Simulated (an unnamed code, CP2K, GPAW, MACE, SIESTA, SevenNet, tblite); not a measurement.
# H-capped Sn nanocrystal (sphere) (80 atoms) in CP2K

Wanted: CP2K inputs and outputs for H-capped Sn nanocrystal (sphere) (80 atoms), checked against a plane-wave reference.

Main program and level: CP2K 2026.2; the method is named at each step.

## (1) The structure

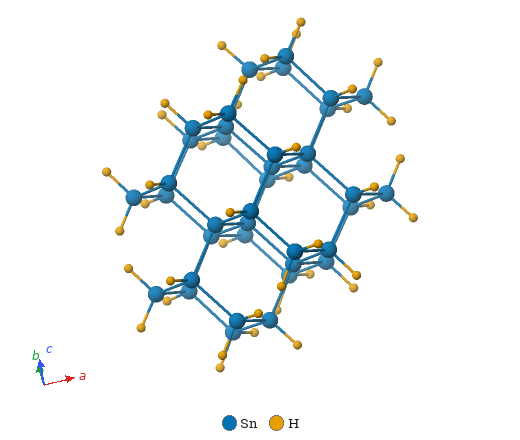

The starting structure, seen from a free direction (tin blue, hydrogen orange).

The cell holds 80 atoms: 38 Sn and 42 H. Cell: a = 25.330 Å, b = 25.330 Å, c = 25.330 Å, α = 90.0°, β = 90.0°, γ = 90.0°. It derives from Sn (diamond-structure). Sphere of size parameter 7.19 Å cut from diamond-structure Sn (a = 6.489 Å), atoms with fewer than two neighbours dropped, broken bonds capped with H, 12 Å of vacuum. Then every atom was moved at random, 0.02 Å r.m.s. a Cartesian component (hydrogen 0.6 of that). Regions: crystal, 38 atoms (38 Sn); hydrogen, 42 atoms (42 H). Vacuum lies along a, b and c.

The yardstick, on the same geometry:

```
method                                           : Kohn-Sham DFT, PBE, PAW, plane waves (unnamed code); cutoff 420 eV, Γ point, fermi-dirac smearing of 0.05 eV; PAW set soft_2
r.m.s. force component                           : 0.3283 eV/Å
longest force                                    : 1.172 eV/Å
gap (highest filled to lowest empty level) : 2.454 eV
SCF cycles                                       : 10
time                                             : 2 min on 16 threads of Arm Neoverse N1, shared host
CPU time                                         : 30 min
```

## (2) PBE, DZVP-UZH, 450/50 Ry, diagonalisation

Method: Kohn-Sham DFT, PBE, GTH-PBE pseudopotentials, Gaussian and plane waves, DZVP-MOLOPT (UZH set), diagonalisation.

Input file input.inp:

```
&GLOBAL
  PROJECT cell
  RUN_TYPE ENERGY_FORCE
  PRINT_LEVEL LOW
&END GLOBAL
&FORCE_EVAL
  METHOD QS
  &DFT
    BASIS_SET_FILE_NAME BASIS_MOLOPT_UZH
    POTENTIAL_FILE_NAME POTENTIAL_UZH
    &MGRID
      CUTOFF 450
      REL_CUTOFF 50
    &END MGRID
    &QS
      EPS_DEFAULT 1.0E-12
    &END QS
    &SCF
      SCF_GUESS ATOMIC
      EPS_SCF 5.0E-06
      MAX_SCF 200
      ADDED_MOS 29
      &DIAGONALIZATION
        ALGORITHM STANDARD
      &END DIAGONALIZATION
      &SMEAR ON
        METHOD FERMI_DIRAC
        ELECTRONIC_TEMPERATURE [K] 580
      &END SMEAR
      &MIXING
        METHOD BROYDEN_MIXING
        ALPHA 0.2
        NBROYDEN 12
        BETA 0.05
      &END MIXING
      &PRINT
        &RESTART OFF
        &END RESTART
      &END PRINT
    &END SCF
    &XC
      &XC_FUNCTIONAL PBE
      &END XC_FUNCTIONAL
    &END XC
    &PRINT
      &MULLIKEN ON
      &END MULLIKEN
      &HIRSHFELD ON
        SHAPE_FUNCTION DENSITY
      &END HIRSHFELD
      &MO ON
        EIGENVALUES T
        OCCUPATION_NUMBERS T
        MO_INDEX_RANGE 86 109
        &EACH
          QS_SCF 0
        &END EACH
        ADD_LAST NUMERIC
      &END MO
    &END PRINT
  &END DFT
  &SUBSYS
    &CELL
      A 25.33029 0.00000 0.00000
      B 0.00000 25.33029 0.00000
      C 0.00000 0.00000 25.33029
    &END CELL
    &COORD
      SCALED
      Sn 0.27691 0.40345 0.40369
      Sn 0.40480 0.27755 0.40369
      Sn 0.40296 0.40434 0.27846
      Sn 0.34053 0.33841 0.47038
      Sn 0.40439 0.40228 0.53257
      Sn 0.34165 0.46915 0.34140
      Sn 0.40277 0.53273 0.40471
      Sn 0.27589 0.53089 0.53135
      Sn 0.33872 0.46860 0.59697
      Sn 0.40318 0.53145 0.65955
      Sn 0.33890 0.59523 0.46918
      Sn 0.40397 0.65906 0.53099
      Sn 0.46815 0.34111 0.33842
      Sn 0.53181 0.40352 0.40398
      Sn 0.52976 0.27822 0.53221
      Sn 0.46766 0.34096 0.59488
      Sn 0.53305 0.40437 0.66080
      Sn 0.59538 0.34133 0.46888
      Sn 0.66076 0.40310 0.53260
      Sn 0.53016 0.53390 0.27612
      Sn 0.46786 0.59615 0.33948
      Sn 0.52934 0.66051 0.40219
      Sn 0.59582 0.46911 0.34098
      Sn 0.66108 0.53056 0.40289
      Sn 0.46765 0.46917 0.46720
      Sn 0.53230 0.53263 0.53179
      Sn 0.46699 0.59497 0.59589
      Sn 0.53170 0.65908 0.66222
      Sn 0.59644 0.46871 0.59519
      Sn 0.65941 0.53208 0.65900
      Sn 0.59554 0.59643 0.46787
      Sn 0.65951 0.66167 0.53254
      Sn 0.46664 0.46844 0.72584
      Sn 0.59627 0.59734 0.72415
      Sn 0.46777 0.72523 0.46786
      Sn 0.59692 0.72637 0.59579
      Sn 0.72464 0.46706 0.46728
      Sn 0.72435 0.59574 0.59506
      H 0.23712 0.36592 0.36467
      H 0.23830 0.44323 0.44362
      H 0.36506 0.23665 0.36558
      H 0.44262 0.23635 0.44294
      H 0.44370 0.44201 0.23701
      H 0.36611 0.36460 0.23613
      H 0.29971 0.30113 0.50882
      H 0.30158 0.50623 0.30020
      H 0.23794 0.57037 0.57174
      H 0.23761 0.49343 0.49269
      H 0.30110 0.42812 0.63512
      H 0.36341 0.57051 0.69875
      H 0.30152 0.63497 0.42869
      H 0.36366 0.69901 0.57099
      H 0.50705 0.30019 0.30126
      H 0.57104 0.23624 0.57166
      H 0.49226 0.23745 0.49253
      H 0.42764 0.30047 0.63508
[... 20 atom lines left out ...]
      H 0.76257 0.42754 0.43059
      H 0.76305 0.50637 0.50790
      H 0.76216 0.63308 0.63600
      H 0.76216 0.55740 0.55679
    &END COORD
    &KIND Sn
      BASIS_SET DZVP-MOLOPT-PBE-GTH-q4
      POTENTIAL GTH-PBE-q4
    &END KIND
    &KIND H
      BASIS_SET DZVP-MOLOPT-PBE-GTH-q1
      POTENTIAL GTH-PBE-q1
    &END KIND
  &END SUBSYS
  &PRINT
    &FORCES ON
    &END FORCES
  &END PRINT
&END FORCE_EVAL
```

On the command line:

```sh
$ OMP_NUM_THREADS=2 cp2k.psmp -i input.inp > output.txt
```

Numbers of over 12 decimals in the logs are rounded to 6 here.

The log of the run:

```text
CP2K| version string:                                       CP2K version 2026.2
 CP2K| Input file name                                                 input.inp
 GLOBAL| Basis set file name                                    BASIS_MOLOPT_UZH
 GLOBAL| Potential file name                                       POTENTIAL_UZH
 GLOBAL| Run type                                                   ENERGY_FORCE
 GLOBAL| Total number of message passing processes                             1
 GLOBAL| Number of threads for this process                                    2
 TOTAL NUMBERS AND MAXIMUM NUMBERS
  Total number of            - Atomic kinds:                                   2
                             - Atoms:                                         80
                             - Shell sets:                                    80
                             - Shells:                                       316
                             - Primitive Cartesian functions:                362
                             - Cartesian basis functions:                    742
                             - Spherical basis functions:                    704
  Maximum angular momentum of- Orbital basis functions:                        2
                             - Local part of the GTH pseudopotential:          2
                             - Non-local part of the GTH pseudopotential:      4
 SCF PARAMETERS         Density guess:                                    ATOMIC
                        max_scf:                                             200
                        eps_scf:                                        5.00E-06
                        added MOs                                        29    0
                        Mixing method:                            BROYDEN_MIXING
                                                charge density mixing in g-space
                        Smear method:                                FERMI_DIRAC
                        Electronic temperature [K]:                        580.0
                        Electronic temperature [a.u.]:                  1.84E-03
                        Accuracy threshold:                             1.00E-10
 Extrapolation method: initial_guess
 Number of electrons:                                                        194
 Number of occupied orbitals:                                                 97
 Number of molecular orbitals:                                               126
 Number of orbital functions:                                                704
 Number of independent orbital functions:                                    704
 SCF WAVEFUNCTION OPTIMIZATION
  Step     Update method      Convergence         Total energy    Change
     1 NoMix/Diag. 0.20E+00     0.97982009      -153.8392562244 -1.54E+02
     2 Broy./Diag. 0.20E+00     0.14136991      -151.1028123299  2.74E+00
     3 Broy./Diag. 0.20E+00     0.18412488      -154.3275271440 -3.22E+00
     4 Broy./Diag. 0.20E+00     0.01819236      -156.1445566649 -1.82E+00
[...]
13 Broy./Diag. 0.20E+00     0.00001009      -156.3888283759 -1.12E-04
    14 Broy./Diag. 0.20E+00     0.00000315      -156.3889062538 -7.79E-05
  *** SCF run converged in    14 steps ***
  Electronic density on regular grids:       -194.0000000000        0.0000000000
  Core density on regular grids:              193.9999999992       -0.0000000008
  Total charge density on r-space grids:       -0.0000000008
  Total charge density g-space grids:          -0.0000000008
  Overlap energy of the core charge distribution:               2.1632e-05
  Self energy of the core charge distribution:               -342.558337
  Core Hamiltonian energy:                                     80.873396
  Hartree energy:                                             158.639646
  Exchange-correlation energy:                                -53.343633
  Electronic entropic energy:                                  -1.17e-12
  Fermi energy:                                                -0.132316
  Total energy:                                              -156.388906
  Total energy (extrapolated to T->0):                       -156.388906
 MO| EIGENVALUES AND OCCUPATION NUMBERS
 MO|
 MO|  Index      Eigenvalue [a.u.]        Eigenvalue [eV]             Occupation
 MO|     86              -0.199253              -5.421963               2.000000
 MO|     87              -0.198153              -5.392006               2.000000
 MO|     88              -0.196629              -5.350538               2.000000
[...]
MO|    108              -0.061676              -1.678284               0.000000
 MO|    109              -0.061032              -1.660754               0.000000
 MO| Sum:                                                             194.000000
 MO| E(Fermi):           -0.132316 a.u.         -3.600503 eV
 !-----------------------------------------------------------------------------!
                     Mulliken Population Analysis
 #  Atom  Element  Kind  Atomic population                           Net charge
       1     Sn       1          3.710829                              0.289171
       2     Sn       1          3.715287                              0.284713
       3     Sn       1          3.709282                              0.290718
[...]
79     H        2          1.117058                             -0.117058
      80     H        2          1.125746                             -0.125746
 # Total charge                            194.000000                  0.000000
 !-----------------------------------------------------------------------------!
 !-----------------------------------------------------------------------------!
                           Hirshfeld Charges
  #Atom  Element  Kind  Ref Charge     Population                    Net charge
      1       Sn     1       4.000          3.835                         0.165
      2       Sn     1       4.000          3.842                         0.158
      3       Sn     1       4.000          3.837                         0.163
[...]
79       H      2       1.000          1.091                        -0.091
     80       H      2       1.000          1.081                        -0.081
  Total Charge                                                           -0.000
 !-----------------------------------------------------------------------------!
 ENERGY| Total FORCE_EVAL ( QS ) energy [hartree]           -156.388976
 FORCES| Atomic forces [hartree/bohr]
 FORCES|   Atom     x               y               z               |f|
 FORCES|      1  4.21868579E-03 -2.32318100E-04  5.81690558E-03   7.18941389E-03
 FORCES|      2 -3.93502158E-03 -7.32615106E-03 -1.79018214E-03   8.50656430E-03
 FORCES|      3  1.78257870E-03 -5.12952729E-04 -1.73120298E-02   1.74111195E-02
[...]
FORCES|     79  5.30263346E-03  4.46448870E-03  3.76045090E-03   7.88609992E-03
 FORCES|     80  8.91144326E-03 -5.38128157E-03 -6.11233984E-03   1.20719804E-02
 FORCES| Sum    -3.12363086E-06  2.24512808E-06 -2.04120196E-06
 FORCES| Total atomic force                                       4.35478763E-06
```

Banners, paths, timers and routine set-up lines are dropped from the logs unmarked, and long logs keep their key lines alone; longer cuts are marked.

Compared with the plane-wave run:

```
r.m.s. force component                           : 0.3118 eV/Å
r.m.s. difference of force components            : 37.02 meV/Å
longest difference of force vectors              : 134 meV/Å
force difference over r.m.s. force               : 11.27 %
slope of forces against the reference's          : 0.9446
correlation of force components                  : 0.9946
gap (highest filled to lowest empty level) : 2.611 eV
gap difference                                   : 0.1569 eV
```

Length of the force difference by element (eV/Å):

| element | atoms | mean | most |
| --- | --- | --- | --- |
| H | 42 | 0.038 | 0.087 |
| Sn | 38 | 0.071 | 0.13 |

Levels nearest the highest filled one (eV from it): -0.51, -0.48, -0.44, -0.40, -0.36, -0.31, -0.21, -0.16, -0.15, -0.11, -0.07, 0.00, 2.61, 2.75, 2.78, 2.80, 2.85, 3.05, 3.05, 3.08, 3.11, 3.20, 3.23, 3.25.

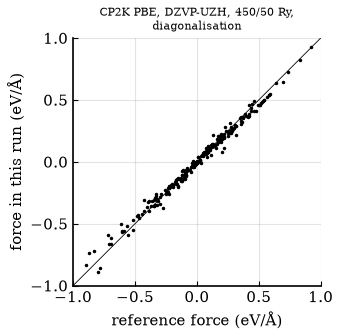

Force components against those of the reference; the line marks equality.

The surroundings of Sn15, which bears the longest force, nearest first, numbered as they follow in the input and with coordinates relative to it.

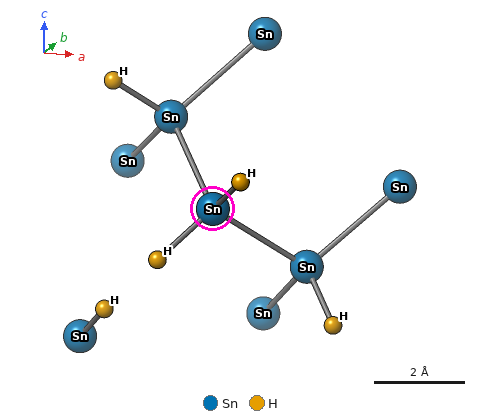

The atoms of the table, within 4.6 Å (arrows a, b, c point along x, y, z); some may hide others; the central atom is ringed.

| atom | x | y | z | distance (Å) | Hirshfeld charge (e) | Fx | Fy | Fz (eV/Å) |
| --- | --- | --- | --- | --- | --- | --- | --- | --- |
| Sn15 | 0.00 | 0.00 | 0.00 | 0.00 | 0.16 | 0.82 | -0.86 | 0.24 |
| H55 | -0.95 | -1.03 | -1.01 | 1.73 | -0.08 | 0.05 | -0.05 | 0.07 |
| H54 | 1.05 | -1.06 | 1.00 | 1.80 | -0.10 | -0.36 | 0.38 | -0.31 |
| Sn16 | -1.57 | 1.59 | 1.59 | 2.74 | 0.08 | 0.01 | -0.26 | 0.93 |
| Sn18 | 1.66 | 1.60 | -1.60 | 2.81 | 0.09 | 0.08 | -0.34 | 0.00 |
| H42 | -2.21 | -1.06 | -2.26 | 3.33 | -0.08 | -0.04 | -0.01 | -0.12 |
| H56 | -2.59 | 0.56 | 2.61 | 3.71 | -0.09 | 0.14 | 0.16 | -0.17 |
| H58 | 2.66 | 0.59 | -2.61 | 3.77 | -0.09 | -0.02 | 0.00 | -0.01 |
| Sn5 | -3.18 | 3.14 | 0.01 | 4.47 | 0.01 | -0.35 | 0.72 | -0.01 |
| Sn2 | -3.17 | -0.02 | -3.26 | 4.54 | 0.16 | -0.20 | -0.38 | -0.09 |
| Sn14 | 0.05 | 3.17 | -3.25 | 4.54 | 0.01 | 0.09 | 0.17 | -0.11 |
| Sn17 | 0.08 | 3.20 | 3.26 | 4.56 | 0.09 | -0.67 | 0.41 | -0.26 |
| Sn19 | 3.32 | 3.16 | 0.01 | 4.58 | 0.10 | -0.31 | 0.64 | -0.56 |

Forces lie 11 % from the reference's.

## (3) GFN1-xTB, diagonalisation

Method: GFN1-xTB tight binding (the program's own implementation), diagonalisation.

Input file input.inp:

```
&GLOBAL
  PROJECT cell
  RUN_TYPE ENERGY_FORCE
  PRINT_LEVEL LOW
&END GLOBAL
&FORCE_EVAL
  METHOD QS
  &DFT
    &QS
      METHOD XTB
      &XTB
        GFN_TYPE 1
        DO_EWALD T
        CHECK_ATOMIC_CHARGES F
      &END XTB
    &END QS
    &SCF
      SCF_GUESS ATOMIC
      EPS_SCF 1.0E-06
      MAX_SCF 200
      ADDED_MOS 60
      &DIAGONALIZATION
        ALGORITHM STANDARD
      &END DIAGONALIZATION
      &SMEAR ON
        METHOD FERMI_DIRAC
        ELECTRONIC_TEMPERATURE [K] 580
      &END SMEAR
      &MIXING
        METHOD BROYDEN_MIXING
        ALPHA 0.15
        NBROYDEN 8
      &END MIXING
      &PRINT
        &RESTART OFF
        &END RESTART
      &END PRINT
    &END SCF
    &PRINT
      &MULLIKEN ON
      &END MULLIKEN
    &END PRINT
  &END DFT
  &SUBSYS
    &CELL
      A 25.33029 0.00000 0.00000
      B 0.00000 25.33029 0.00000
      C 0.00000 0.00000 25.33029
    &END CELL
    &COORD
      Sn 7.01421 10.21951 10.22558
      Sn 10.25370 7.03042 10.22558
      Sn 10.20709 10.24205 7.05347
      Sn 8.62572 8.57202 11.91486
      Sn 10.24332 10.18987 13.49015
      Sn 8.65409 11.88371 8.64776
      Sn 10.20228 13.49421 10.25142
      Sn 6.98837 13.44760 13.45925
      Sn 8.57988 11.86977 15.12142
      Sn 10.21267 13.46178 16.70659
      Sn 8.58444 15.07735 11.88447
      Sn 10.23268 16.69418 13.45013
      Sn 11.85838 8.64042 8.57228
      Sn 13.47090 10.22128 10.23293
      Sn 13.41897 7.04739 13.48103
      Sn 11.84596 8.63662 15.06848
      Sn 13.50231 10.24281 16.73826
      Sn 15.08115 8.64599 11.87687
      Sn 16.73724 10.21064 13.49091
      Sn 13.42911 13.52384 6.99420
[... 56 atom lines left out ...]
      H 19.31612 10.82971 10.90697
      H 19.32828 12.82650 12.86525
      H 19.30573 16.03610 16.11006
      H 19.30573 14.11910 14.10365
    &END COORD
  &END SUBSYS
  &PRINT
    &FORCES ON
    &END FORCES
  &END PRINT
&END FORCE_EVAL
```

On the command line:

```sh
$ OMP_NUM_THREADS=1 cp2k.psmp -i input.inp > output.txt
```

The log of the run:

```text
CP2K| version string:                                       CP2K version 2026.2
 CP2K| Input file name                                                 input.inp
 GLOBAL| Basis set file name                                           BASIS_SET
 GLOBAL| Potential file name                                           POTENTIAL
 GLOBAL| Run type                                                   ENERGY_FORCE
 GLOBAL| Total number of message passing processes                             1
 GLOBAL| Number of threads for this process                                    1
[... lines left out ...]
                        Smear method:                                FERMI_DIRAC
[... lines left out ...]
 Number of electrons:                                                        194
[... lines left out ...]
  Step     Update method    Convergence         Total energy    Change
[... lines left out ...]
  *** SCF run converged in    49 steps ***
[... lines left out ...]
  Fermi energy:                                                -0.355628
  Total energy:                                              -118.909253
  Total energy (extrapolated to T->0):                       -118.909245
 MULLIKEN POPULATION ANALYSIS
  # Atom   Element   Kind        Atomic population                    Net charge
       1     Sn         1                 4.001285                     -0.001285
       2     Sn         1                 3.993246                      0.006754
       3     Sn         1                 3.979835                      0.020165
[...]
79     H          2                 1.017781                     -0.017781
      80     H          2                 0.998070                      0.001930
 # Total charge                         194.000000                      0.000000
 ENERGY| Total FORCE_EVAL ( QS ) energy [hartree]           -118.909253
 FORCES| Atomic forces [hartree/bohr]
 FORCES|   Atom     x               y               z               |f|
 FORCES|      1  1.37648510E-02 -2.61110437E-03  7.56334284E-03   1.59214680E-02
 FORCES|      2 -2.41909202E-03 -6.44838737E-05 -2.59208153E-03   3.54613184E-03
 FORCES|      3 -3.07725159E-04  1.12048681E-03 -1.36221173E-02   1.36715860E-02
[...]
FORCES|     79  6.48522699E-03 -8.45611289E-04 -1.60274390E-03   6.73364801E-03
 FORCES|     80  9.19821452E-03  2.40464363E-03  1.98528136E-03   9.71240461E-03
 FORCES| Sum    -9.21138166E-16  4.53630189E-16  7.47665818E-16
 FORCES| Total atomic force                                       1.27014961E-15
```

Numbers from this run, and their distance from the reference:

```
r.m.s. force component                  : 0.3815 eV/Å
r.m.s. difference of force components   : 188.2 meV/Å
longest difference of force vectors     : 659.6 meV/Å
force difference over r.m.s. force      : 57.33 %
slope of forces against the reference's : 1.011
correlation of force components         : 0.8698
```

Against the first run (11 %), the force difference from the reference is 57 % (49 SCF steps against 14); the model has changed, so this is no error of the program alone.

[end of part 1 of 2]

[Also dropped from logs without a mark: logging warnings of Python, and SIESTA's first energy breakdown and zero terms.]

[Logs are printed without paths, hosts, clocks, repeated set-up lines and the standing remarks that a program may print on its own settings, such as how far it seeks lower states.]

[Hosts, paths, dates, database ids (printed as entryN), source tags and the programs' standing remarks are cut or masked in the printed files.]
